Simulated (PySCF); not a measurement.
# C6H11S−: runs on many settings, part 2 of 2

PySCF 2.14.0. Atoms count from 0. The steps go on from the part before.

### Step 4. Excited states and response: PBE0/def2-SVP

What the job is given:

```
{"job": {"kind": "uv", "xc": "PBE0", "basis": "def2-SVP", "nstates": 1, "ntriplets": 2, "tda": false}, "charge": -1, "multiplicity": 1}
C      2.142025    -0.599463    -1.132735
C      1.485980    -0.560440     0.021118
C      0.798563     0.634531     0.568839
C     -0.756034     0.568110     0.489774
C     -1.191978     0.399830    -0.966010
C     -1.283851    -0.602391     1.321106
S     -1.415369     2.119174     1.148620
H      2.253642     0.280179    -1.746572
H      2.586994    -1.506407    -1.515981
H      1.396993    -1.469846     0.606139
H      1.054990     0.765519     1.623988
H      1.111432     1.531274     0.029212
H     -0.811665    -0.532901    -1.393328
H     -2.280020     0.398849    -1.021086
H     -0.824813     1.234584    -1.560809
H     -0.938802    -0.514619     2.350584
H     -0.964010    -1.567169     0.916233
H     -2.372836    -0.572497     1.329285
```

With the program's defaults for keys left out, this is: TDDFT PBE0/def2-SVP, vertical, gas phase, core orbitals frozen in the response.

The program printed:

```text
coarse grid: 14960 points
cycle   1  E = -632.5378717211  dE =  5.455e-01  |g| = 5.675e-01  |ddm| = 4.262e+00
cycle   2  E = -632.5303230447  dE =  7.549e-03  |g| = 5.962e-01  |ddm| = 4.003e+00
cycle   3  E = -632.6476021760  dE = -1.173e-01  |g| = 7.468e-02  |ddm| = 2.709e+00
cycle   4  E = -632.6490322973  dE = -1.430e-03  |g| = 3.367e-02  |ddm| = 2.342e-01
cycle   5  E = -632.6493620741  dE = -3.298e-04  |g| = 5.639e-03  |ddm| = 6.222e-02
cycle   6  E = -632.6493686513  dE = -6.577e-06  |g| = 3.492e-03  |ddm| = 1.381e-02
cycle   7  E = -632.6493719521  dE = -3.301e-06  |g| = 5.815e-04  |ddm| = 5.639e-03
final grid: 138088 points
cycle   8  E = -632.7227921895  dE = -4.732e-05  |g| = 9.613e-03  |ddm| = 4.715e-02
cycle   9  E = -632.7227707950  dE =  2.139e-05  |g| = 1.300e-02  |ddm| = 3.278e-02
cycle  10  E = -632.7228164507  dE = -4.566e-05  |g| = 1.784e-03  |ddm| = 2.365e-02
cycle  11  E = -632.7228172795  dE = -8.288e-07  |g| = 3.323e-04  |ddm| = 2.771e-03
cycle  12  E = -632.7228173070  dE = -2.753e-08  |g| = 1.072e-04  |ddm| = 6.991e-04
cycle  13  E = -632.7228173098  dE = -2.793e-09  |g| = 3.990e-05  |ddm| = 1.972e-04
cycle  14  E = -632.7228173102  dE = -3.961e-10  |g| = 6.479e-06  |ddm| = 6.379e-05
converged SCF energy = -632.7228173102

Static polarisability (au): isotropic 90.206, principal 71.880 82.355 116.382

Singlet excitations
state   eV       nm        f      main configurations
  1   2.5638    483.6   0.00046   H->L 0.98

Triplet excitations (Tamm-Dancoff, eV): 2.4643 2.5239
```

Wall time 24 s (1 thread of Arm Neoverse V1, shared host); peak memory 0.77 GiB.

The orbitals next to the gap, with their largest atomic shares:

```csv
orbital,eV,atoms
HOMO−3,-3.58,"C0 41 %, C1 25 %, C3 9 %"
HOMO−2,-2.75,"S6 53 %, C3 27 %"
HOMO−1,0.65,S6 90 %
HOMO,0.67,S6 90 %
LUMO,4.11,"C1 43 %, C0 39 %"
LUMO+1,5.64,"H8 25 %, H9 21 %, C0 8 %"
LUMO+2,6.20,"H7 35 %, H9 15 %, H11 11 %"
```

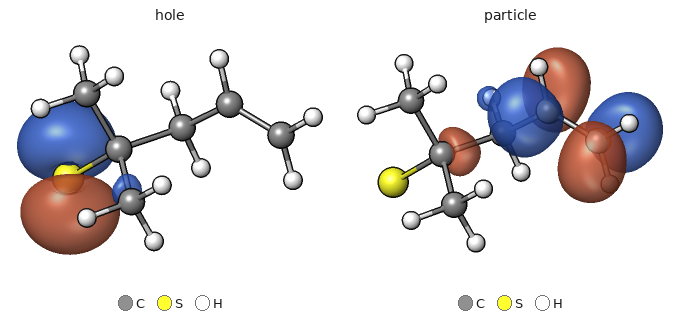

Leading natural transition orbitals of singlet state 1: the electron leaves the hole (left) for the particle orbital (right).

Ground-state properties from the same run:

| property | computed |
| --- | --- |
| polarisability (Å³) | 13.37 |
| HOMO–LUMO gap (eV) | 3.44 |
| −ε(HOMO) (eV) | -0.67 |

### Step 5. Shielding tensors: PBE0/6-31G*

The job, as its differences from that of step 4:

```diff
@@ -1,2 +1,2 @@
-{"job": {"kind": "uv", "xc": "PBE0", "basis": "def2-SVP", "nstates": 1, "ntriplets": 2, "tda": false}, "charge": -1, "multiplicity": 1}
+{"job": {"kind": "nmr", "xc": "PBE0", "basis": "6-31G*", "pop": true, "scf": {"guess": "1e", "max_cycle": 61}}, "charge": -1, "multiplicity": 1}
 C      2.142025    -0.599463    -1.132735
```

Method: GIAO PBE0/6-31G* NMR shielding, non-relativistic, gas phase.

The program printed:

```text
final grid: 138088 points
cycle   1  E = -290.6534785972  dE =  2.306e+02  |g| = 1.650e+01  |ddm| = 1.718e+02
cycle   2  E = -386.1058175531  dE = -9.545e+01  |g| = 1.405e+01  |ddm| = 1.764e+02
cycle   3  E = -583.6751281575  dE = -1.976e+02  |g| = 9.336e+00  |ddm| = 4.905e+01
cycle   4  E = -595.4250979291  dE = -1.175e+01  |g| = 8.489e+00  |ddm| = 3.970e+01
cycle   5  E = -626.9741994283  dE = -3.155e+01  |g| = 3.347e+00  |ddm| = 3.271e+01
cycle   6  E = -623.4394373664  dE =  3.535e+00  |g| = 4.057e+00  |ddm| = 2.030e+01
cycle   7  E = -632.5925689241  dE = -9.153e+00  |g| = 1.195e+00  |ddm| = 1.670e+01
cycle   8  E = -632.9363402591  dE = -3.438e-01  |g| = 4.579e-01  |ddm| = 1.589e+00
cycle   9  E = -632.9794579894  dE = -4.312e-02  |g| = 2.210e-01  |ddm| = 5.833e-01
cycle  10  E = -632.9932955951  dE = -1.384e-02  |g| = 1.037e-01  |ddm| = 3.891e-01
cycle  11  E = -632.9964732246  dE = -3.178e-03  |g| = 5.006e-02  |ddm| = 2.082e-01
cycle  12  E = -632.9970460058  dE = -5.728e-04  |g| = 1.664e-02  |ddm| = 5.993e-02
cycle  13  E = -632.9971441192  dE = -9.811e-05  |g| = 3.806e-03  |ddm| = 4.426e-02
cycle  14  E = -632.9971475705  dE = -3.451e-06  |g| = 9.184e-04  |ddm| = 3.801e-03
cycle  15  E = -632.9971478231  dE = -2.525e-07  |g| = 2.390e-04  |ddm| = 1.916e-03
cycle  16  E = -632.9971478388  dE = -1.573e-08  |g| = 6.658e-05  |ddm| = 4.278e-04
cycle  17  E = -632.9971478400  dE = -1.258e-09  |g| = 2.409e-05  |ddm| = 1.467e-04
cycle  18  E = -632.9971478402  dE = -1.421e-10  |g| = 8.446e-06  |ddm| = 3.518e-05
converged SCF energy = -632.9971478402

GIAO shielding tensors (ppm)
atom      isotropic    diamagn.    paramagn.     s11        s22        s33       span
  0 C       93.563     257.624    -164.061      1.111    114.501    165.078    163.967
  1 C       58.763     252.958    -194.195    -53.216     57.839    171.668    224.884
  2 C      137.241     245.433    -108.192    111.510    135.183    165.030     53.520
  3 C      153.626     234.018     -80.392    141.570    151.039    168.270     26.700
  4 C      159.372     250.396     -91.024    140.410    150.881    186.825     46.415
  5 C      159.910     250.192     -90.282    140.762    148.749    190.220     49.458
  6 S      507.064    1057.442    -550.378    262.791    339.728    918.672    655.882
  7 H       27.880      32.977      -5.097     24.744     26.715     32.182      7.438
  8 H       28.109      30.752      -2.643     25.442     26.858     32.026      6.584
  9 H       26.294      31.516      -5.222     22.712     26.025     30.145      7.433
 10 H       29.573      30.983      -1.410     25.982     30.121     32.616      6.634
 11 H       29.546      32.136      -2.590     24.900     30.420     33.316      8.416
 12 H       30.964      32.822      -1.857     26.287     29.885     36.722     10.435
 13 H       31.063      32.164      -1.101     28.169     29.489     35.530      7.361
 14 H       31.323      32.281      -0.958     28.345     29.401     36.223      7.878
 15 H       31.215      31.710      -0.495     28.168     29.150     36.328      8.160
 16 H       31.015      32.474      -1.459     26.147     29.267     37.630     11.483
 17 H       30.832      31.829      -0.997     27.639     29.384     35.474      7.836
```

Run time: 23 s. Hardware: 1 thread of Arm Neoverse V1, shared host; peak memory 0.69 GiB.

Despite a poor start guess, the SCF converged in 18 cycles.

In short: δ C1 137.6, C0 102.8, C2 59.1, C3 42.8, H9 6.12, H7 4.53 ppm.

### Step 6. Shielding tensors: HF/STO-3G

The job, as its differences from that of step 5:

```diff
@@ -1,2 +1,2 @@
-{"job": {"kind": "nmr", "xc": "PBE0", "basis": "6-31G*", "pop": true, "scf": {"guess": "1e", "max_cycle": 61}}, "charge": -1, "multiplicity": 1}
+{"job": {"kind": "nmr", "xc": "HF", "basis": "STO-3G", "pop": false, "grid": 0, "scf": {"max_cycle": 59}}, "charge": -1, "multiplicity": 1}
 C      2.142025    -0.599463    -1.132735
```

Level: GIAO HF/STO-3G NMR shielding, non-relativistic, gas phase.

The program printed:

```text
final grid: 14960 points
cycle   1  E = -623.6585538136  dE =  1.251e+00  |g| = 4.582e-01  |ddm| = 5.150e+00
cycle   2  E = -623.7740924233  dE = -1.155e-01  |g| = 1.417e-01  |ddm| = 1.037e+00
cycle   3  E = -623.7829880849  dE = -8.896e-03  |g| = 4.825e-02  |ddm| = 2.776e-01
cycle   4  E = -623.7842551387  dE = -1.267e-03  |g| = 1.098e-02  |ddm| = 1.079e-01
cycle   5  E = -623.7843617863  dE = -1.066e-04  |g| = 4.235e-03  |ddm| = 3.707e-02
cycle   6  E = -623.7843713298  dE = -9.543e-06  |g| = 8.996e-04  |ddm| = 1.066e-02
cycle   7  E = -623.7843721941  dE = -8.644e-07  |g| = 3.131e-04  |ddm| = 3.539e-03
cycle   8  E = -623.7843722553  dE = -6.119e-08  |g| = 8.737e-05  |ddm| = 8.875e-04
cycle   9  E = -623.7843722610  dE = -5.693e-09  |g| = 1.676e-05  |ddm| = 2.823e-04
cycle  10  E = -623.7843722613  dE = -2.449e-10  |g| = 3.859e-06  |ddm| = 5.859e-05
converged SCF energy = -623.7843722613

GIAO shielding tensors (ppm)
atom      isotropic    diamagn.    paramagn.     s11        s22        s33       span
  0 C      142.130     253.770    -111.639     32.790    173.299    220.301    187.511
  1 C      115.776     253.722    -137.947     -2.574    123.823    226.078    228.653
  2 C      204.614     245.446     -40.831    185.288    203.697    224.858     39.570
  3 C      201.487     243.728     -42.242    186.744    202.643    215.074     28.330
  4 C      217.779     246.570     -28.791    207.338    208.465    237.534     30.196
  5 C      217.564     245.388     -27.823    206.661    207.387    238.645     31.984
  6 S      626.590    1049.252    -422.662    416.884    460.630   1002.256    585.372
  7 H       28.993      33.675      -4.682     24.896     27.281     34.803      9.907
  8 H       29.126      32.001      -2.875     25.451     27.750     34.177      8.726
  9 H       27.865      34.130      -6.264     24.687     26.945     31.965      7.278
 10 H       32.479      32.962      -0.483     27.505     30.448     39.485     11.980
 11 H       32.120      34.272      -2.152     26.955     30.865     38.540     11.585
 12 H       34.332      35.291      -0.960     29.173     32.876     40.947     11.774
 13 H       33.483      32.811       0.672     28.517     30.147     41.786     13.270
 14 H       33.391      33.777      -0.386     29.214     29.877     41.082     11.868
 15 H       33.316      32.531       0.785     28.918     29.867     41.163     12.246
 16 H       34.038      34.420      -0.382     28.603     32.163     41.348     12.745
 17 H       33.346      32.076       1.269     28.297     30.114     41.625     13.328
```

Run time: 1.8 s. Hardware: 1 thread of Arm Neoverse V1, shared host; peak memory 0.52 GiB.

The run ended normally, but its values are not to be used for the molecule: the basis STO-3G is minimal. Its shieldings differ from those of step 2 (PBE0/6-31G) by up to 122 ppm (S6).

### Step 7. Run by run: NMR shifts

Shifts (ppm) of some atoms, chosen among heavy atoms and hydrogens apart, means over like atoms, with basis size and wall time:

```
        run     C1     C0    C2    C3    C4    H7    H8  functions  time
 PBE0/6-31G  140.5  105.9  60.8  45.0  37.9  4.94  4.67         89  23 s
PBE0/6-31G*  137.6  102.8  59.1  42.8  36.7  4.53  4.30        124  23 s
```

### Step 8. Outcome

The summary covers parts 1 to 2.

| quantity | value |
| --- | --- |
| 13C shifts against TMS (PBE0/6-31G, means over atoms taken as alike) | 140.5, 105.9, 60.8, 45.0, 37.9 ppm |
| 1H shifts against TMS (PBE0/6-31G, means over atoms taken as alike) | 6.45, 4.94, 4.67, 2.93, 1.52 ppm |
| shieldings of S (PBE0/6-31G) | S6 504.7 ppm |
| lowest singlet (PBE0/def2-SVP) | 2.56 eV (484 nm), f = 0.000 |
| lowest triplet | 2.46 eV |
| range of the shift of C0 | 102.8 to 105.9 ppm |
| property runs in this session | 5, of which 0 failed and 2 gave unsound results |

In words: Single values in the summary come from the first sound run of each kind (PBE0/6-31G; PBE0/def2-SVP), which need not be the best level. At PBE0/6-31G: The widest tensor belongs to S6: span 652 ppm, with a paramagnetic part of -552 ppm. The lowest singlet, at 2.56 eV, is HOMO→LUMO 0.98 and is dark. The lowest triplet lies 0.10 eV below the lowest singlet (triplets in Tamm-Dancoff, singlets in full TDDFT). The lowest singlet lies above −ε(HOMO); no detachment energy was computed, so the anion's states may not be bound. Among the atoms with a shift in every run: In ppm, C0 moves most: its shift spreads over 3.0 ppm, from 102.8 (PBE0/6-31G*) to 105.9 (PBE0/6-31G). At PBE0/6-31G the HOMO lies above zero (+0.49 eV), as often for anions in the gas phase: self-interaction error lifts it, or the electron is held by the finite basis alone; counter-ions and solvent are missing.
